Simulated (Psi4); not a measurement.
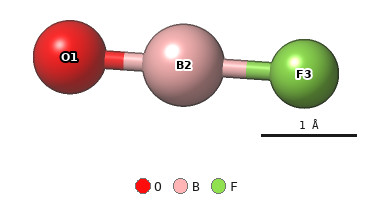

*The input geometry (ball-and-stick view, seen at a tilt; atoms are numbered from 1 in the order of the input).*

Bond lengths as drawn: B–F 1.28 Å and B–O 1.21 Å.

**Run report: BOF, single-point calculation**

- system: BOF, SMILES O=BF
- method: LCCSD/6-311+G**, RHF (Psi4 1.11)

The geometry comes from this level: PBE0-D4/def2-TZVP.

**The input (calc.py)**
```python
import psi4

psi4.set_memory(1600000000)
psi4.set_num_threads(1)
psi4.core.set_output_file('run.log', False)

geom = psi4.geometry("""
O      0.983100    -0.565100     0.479900
B      0.020300    -0.011600     0.009900
F     -1.003400     0.576800    -0.489800
units angstrom
symmetry c1
no_reorient
no_com
""")

options = {'reference': 'rhf', 'scf_type': 'pk', 'freeze_core': True, 'puream': False}
psi4.set_options(options)

e, wfn = psi4.energy('lccsd/6-311+G**', molecule=geom, return_wfn=True)
print(f'total energy {e:.8f} hartree = {e * 27.211386:.5f} eV')
```

Hardware: 1 thread of AMD EPYC (Zen 5), 64 GiB of memory available, shared host.

Run as:
```bash
python calc.py
```

**Log**
```
=> Loading Basis Set <=

    Name: 6-311+G**
    Role: ORBITAL
    Keyword: BASIS

         ---------------------------------------------------------
                                   SCF
                              RHF Reference
                        1 Threads,   1525 MiB Core
         ---------------------------------------------------------

  ==> Geometry <==

    Molecular point group: c1
    Full point group: C1

    Geometry (in Angstrom), charge = 0, multiplicity = 1:

       Center              X                  Y                   Z               Mass
    ------------   -----------------  -----------------  -----------------  -----------------
         O            0.983100000000    -0.565100000000     0.479900000000    15.994914619570
         B            0.020300000000    -0.011600000000     0.009900000000    11.009305360000
         F           -1.003400000000     0.576800000000    -0.489800000000    18.998403162730

  Running in c1 symmetry.

  Rotational constants: A = 352427671.18639  B =      0.31066  C =      0.31066 [cm^-1]
  Rotational constants: A = 10565515781218.46289  B =   9313.37811  C =   9313.37811 [MHz]
  Nuclear repulsion =   51.438950129702292

  Charge       = 0
  Multiplicity = 1
  Electrons    = 22
  Nalpha       = 11
  Nbeta        = 11

  ==> Algorithm <==

  SCF Algorithm Type is PK.
  DIIS enabled.
  MOM disabled.
  Fractional occupation disabled.
  Guess Type is SAD.
  Energy threshold   = 1.00e-08
  Density threshold  = 1.00e-08
  Integral threshold = 1.00e-12

  ==> Primary Basis <==

  Basis Set: 6-311+G**
    Blend: 6-311+G**
    Number of shells: 30
    Number of basis functions: 69
    Number of Cartesian functions: 69
    Spherical Harmonics?: false
    Max angular momentum: 2

  ==> Integral Setup <==

  Using in-core PK algorithm.
   Calculation information:
      Number of atoms:                   3
      Number of AO shells:              30
      Number of primitives:             57
      Number of atomic orbitals:        69
      Number of basis functions:        69

      Integral cutoff                 1.00e-12
      Number of threads:                 1

  Performing in-core PK
  Using 5834640 doubles for integral storage.
  We computed 103154 shell quartets total.
  Whereas there are 108345 unique shell quartets.

  ==> DiskJK: Disk-Based J/K Matrices <==

    J tasked:                  Yes
    K tasked:                  Yes
    wK tasked:                  No
    Memory [MiB]:             1144
    Schwarz Cutoff:          1E-12

  Minimum eigenvalue in the overlap matrix is 2.5761820457E-04.
  Reciprocal condition number of the overlap matrix is 3.4511246068E-05.
    Using symmetric orthogonalization.

  ==> Pre-Iterations <==

  SCF Guess: Superposition of Atomic Densities via on-the-fly atomic UHF (no occupation information).

   -------------------------
    Irrep   Nso     Nmo
   -------------------------
     A         69      69
   -------------------------
    Total      69      69
   -------------------------

  ==> Iterations <==

                        Total Energy        Delta E     RMS |[F,P]|

   @RHF iter SAD:  -198.02009006316754   -1.98020e+02   0.00000e+00
   @RHF iter   1:  -198.99595113934242   -9.75861e-01   9.02258e-03 ADIIS/DIIS
   @RHF iter   2:  -199.03841095785754   -4.24598e-02   7.81131e-03 ADIIS/DIIS
   @RHF iter   3:  -199.13499418176474   -9.65832e-02   4.65013e-04 ADIIS/DIIS
   @RHF iter   4:  -199.13537510261946   -3.80921e-04   2.36474e-04 ADIIS/DIIS
   @RHF iter   5:  -199.13546252640387   -8.74238e-05   3.57110e-05 DIIS
   @RHF iter   6:  -199.13546926744621   -6.74104e-06   9.24494e-06 DIIS
   @RHF iter   7:  -199.13546980544609   -5.38000e-07   2.35396e-06 DIIS
   @RHF iter   8:  -199.13546982718037   -2.17343e-08   5.47014e-07 DIIS
   @RHF iter   9:  -199.13546982855513   -1.37476e-09   9.77349e-08 DIIS
   @RHF iter  10:  -199.13546982861450   -5.93730e-11   1.75567e-08 DIIS
   @RHF iter  11:  -199.13546982861644   -1.93268e-12   3.81536e-09 DIIS
  Energy and wave function converged.

  ==> Post-Iterations <==

    Orbital Energies [Eh]
    ---------------------

    Doubly Occupied:

       1A    -26.396571     2A    -20.569037     3A     -7.727155
       4A     -1.711834     5A     -1.344007     6A     -0.858284
       7A     -0.768730     8A     -0.768730     9A     -0.639681
      10A     -0.527587    11A     -0.527587

    Virtual:

      12A      0.034308    13A      0.068909    14A      0.068909
      15A      0.082679    16A      0.178197    17A      0.211969
      18A      0.211969    19A      0.264709    20A      0.304958
      21A      0.304958    22A      0.352259    23A      0.360753
      24A      0.360753    25A      0.370525    26A      0.487167
      27A      0.538562    28A      0.538562    29A      0.627834
      30A      0.783487    31A      0.964102    32A      0.964102
      33A      1.082471    34A      1.250096    35A      1.269324
      36A      1.269324    37A      1.312964    38A      1.312964
      39A      1.469112    40A      1.558091    41A      1.558091
      42A      1.712646    43A      1.974821    44A      2.095113
      45A      2.095113    46A      2.150438    47A      2.505732
      48A      2.886439    49A      3.233703    50A      3.233703
      51A      3.593873    52A      3.593873    53A      4.095403
      54A      4.137921    55A      4.137921    56A      4.501917
      57A      4.501917    58A      4.978396    59A      5.544339
      60A      5.544339    61A      6.112229    62A      6.838320
      63A      6.838320    64A      6.877012    65A      7.581993
      66A      9.053936    67A     17.305347    68A     57.130213
      69A     75.900865

    Final Occupation by Irrep:
              A
    DOCC [    11 ]
    NA   [    11 ]
    NB   [    11 ]

  @RHF Final Energy:  -199.13546982861644

   => Energetics <=

    Nuclear Repulsion Energy =             51.4389501297022917
    One-Electron Energy =                -377.4704336968326857
    Two-Electron Energy =                 126.8960137385139717
    Total Energy =                       -199.1354698286164364

Computation Completed

Properties will be evaluated at   0.000000,   0.000000,   0.000000 [a0]

Properties computed using the SCF density matrix

 Multipole Moments:

 ------------------------------------------------------------------------------------
     Multipole            Electronic (a.u.)      Nuclear  (a.u.)        Total (a.u.)
 ------------------------------------------------------------------------------------

 L = 1.  Multiply by 2.5417464519 to convert [e a0] to [Debye]
 Dipole X            :          1.2576469           -2.0112355           -0.7535886
 Dipole Y            :         -0.7239818            1.1572683            0.4332865
 Dipole Z            :          0.6138258           -0.9817127           -0.3678869
 Magnitude           :                                                    0.9439141

 ------------------------------------------------------------------------------------

	total time  =          1 seconds =       0.02 minutes
 MINTS: Wrapper to libmints.

   Calculation information:
      Number of threads:                 1
      Number of atoms:                   3
      Number of AO shells:              30
      Number of SO shells:              30
      Number of primitives:             57
      Number of atomic orbitals:        69
      Number of basis functions:        69

      Number of irreps:                  1
      Integral cutoff                 1.00e-12
      Number of functions per irrep: [  69 ]

 OEINTS: Overlap, kinetic, potential, dipole, and quadrupole integrals
         stored in file 35.

      Computing two-electron integrals...done
      Computed 2702947 non-zero two-electron integrals.
        Stored in file 33.

        ==> Transform all two-electron integrals <==

	Presorting SO-basis two-electron integrals.
	Sorting File: SO Ints (nn|nn) nbuckets = 1
	Constructing frozen core operators
	Starting first half-transformation.
	Sorting half-transformed integrals.
	First half integral transformation complete.
	Starting second half-transformation.
	Two-electron integral transformation complete.

	total time  =          1 seconds =       0.02 minutes

        **********************************************************
        *                                                        *
        *                   CCSD Integral Sort                   *
        *                                                        *
        **********************************************************

        CC integral sort will use                    134.01 mb

        Number of (ab|cd) temporary files:                2
        Number of (ab|ci) temporary files:                3
        Starting temporary file number:                 270

        Initial sort........done.

        Sort (IJ|KL)........done.
        Sort (IJ|KA) 1/2....done.
        Sort (IJ|KA) 2/2....done.
        Sort (IA|JB)........done.
        Sort (IJ|AB)........done.
        Sort (IA|BC) 1/3....done.
        Sort (IA|BC) 2/3....done.
        Sort (IA|BC) 3/3....done.
        Sort (AB|CD) 1/2....done.
        Sort (AB|CD) 2/2....done.

	total time  =          0 seconds =       0.00 minutes

        *******************************************************
        *                                                     *
        *                       CEPA(0)                       *
        *        Coupled Electron Pair Approximation          *
        *                  (Linearized CCSD)                  *
        *                                                     *
        *                                                     *
        *******************************************************

  ==> Input parameters <==

        Freeze core orbitals?                 yes
        Use frozen natural orbitals?           no
        r_convergence:                  1.000e-07
        e_convergence:                  1.000e-06
        Number of DIIS vectors:                 8
        Number of frozen core orbitals:         3
        Number of active occupied orbitals:     8
        Number of active virtual orbitals:     58
        Number of frozen virtual orbitals:      0

  ==> Memory <==

        available memory =                           1525.88 mb
        minimum memory requirements for QCISD =         4.99 mb
        (T) algorithm:                                  3.53 mb (low-memory)
        memory requirements for QCISD(T) =              3.53 mb

  ==> Define tiling <==

        v(ab,cd) diagrams will be evaluated in   1 blocks.
        v(ab,ci) diagrams will be evaluated in   1 blocks over ov2.
        v(ab,ci) diagrams will be evaluated in   1 blocks over ov.

  Allocate cpu memory (    27.33 mb).....done.
  Initialize cpu memory..................done.

  Begin CEPA(0) iterations

   Iter  DIIS          Energy       d(Energy)          |d(T)|     time
      0   0 1   -0.4940914030   -0.4940914030    0.2978421020        0
      1   1 1   -0.4788017003    0.0152897027    0.0714794673        0
      2   2 1   -0.4975350897   -0.0187333894    0.0313113903        0
      3   3 1   -0.5003278072   -0.0027927176    0.0159243487        1
      4   4 1   -0.5014932735   -0.0011654663    0.0038725314        0
      5   5 1   -0.5015643276   -0.0000710541    0.0018721231        0
      6   6 1   -0.5015795940   -0.0000152663    0.0004914241        0
      7   7 1   -0.5015806054   -0.0000010114    0.0002103347        0
      8   8 1   -0.5015807741   -0.0000001686    0.0000636302        0
      9   8 2   -0.5015807929   -0.0000000189    0.0000233426        0
     10   8 3   -0.5015807952   -0.0000000023    0.0000081727        0
     11   8 4   -0.5015807955   -0.0000000003    0.0000031904        0
     12   8 5   -0.5015807955   -0.0000000000    0.0000014839        0
     13   8 6   -0.5015807955   -0.0000000000    0.0000006719        0
     14   8 7   -0.5015807955   -0.0000000000    0.0000002696        0
     15   8 8   -0.5015807955   -0.0000000000    0.0000001019        1
     16   8 1   -0.5015807955   -0.0000000000    0.0000000417        0

  CEPA(0) iterations converged!

  CEPA(0) variational energy:      -0.501580795550
  CEPA(0) transition energy:       -0.501580793103

        OS SCS-MP2 correlation energy:          -0.430147992863
        SS SCS-MP2 correlation energy:          -0.045211580752
        SCS-MP2 correlation energy:             -0.475359573614
      * SCS-MP2 total energy:                 -199.610829402231

        OS MP2 correlation energy:              -0.358456660719
        SS MP2 correlation energy:              -0.135634742255
        MP2 correlation energy:                 -0.494091402974
      * MP2 total energy:                     -199.629561231590

        OS CEPA(0) correlation energy:          -0.384514366705
        SS CEPA(0) correlation energy:          -0.117066426398
        CEPA(0) correlation energy:             -0.501580795550
      * CEPA(0) total energy:                 -199.637050624166

  Total time for CEPA(0) iterations:       0.71 s (user)
                                        0.24 s (system)
                                           2 s (total)

  Time per iteration:                   0.04 s (user)
                                        0.01 s (system)
                                        0.12 s (total)

	total time  =          2 seconds =       0.03 minutes
```

**Standard output**
```
total energy -199.63705062 hartree = -5432.40084 eV
```

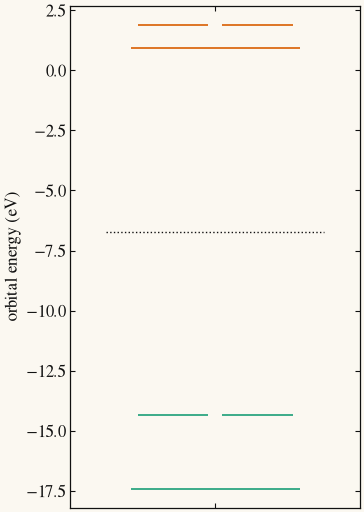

*Orbital energies near the frontier (SCF reference); the dotted line parts filled from empty levels, and levels within 0.02 eV of each other stand side by side.*

Highest filled −14.36 eV, lowest empty 0.93 eV, 15.29 eV apart.

**Key numbers**

```tsv
quantity	value
outcome	converged
total energy	−199.637051 hartree
SCF energy	−199.135470 hartree
MP2 energy	−199.629561 hartree
correlation energy	−0.501581 hartree
basis functions	69
HOMO of the SCF reference	−14.36 eV
LUMO of the SCF reference	0.93 eV
wall time	4.5 s
peak memory	0.35 GiB
```

**Notes**

Settings chosen away from the usual ones: puream set to false.
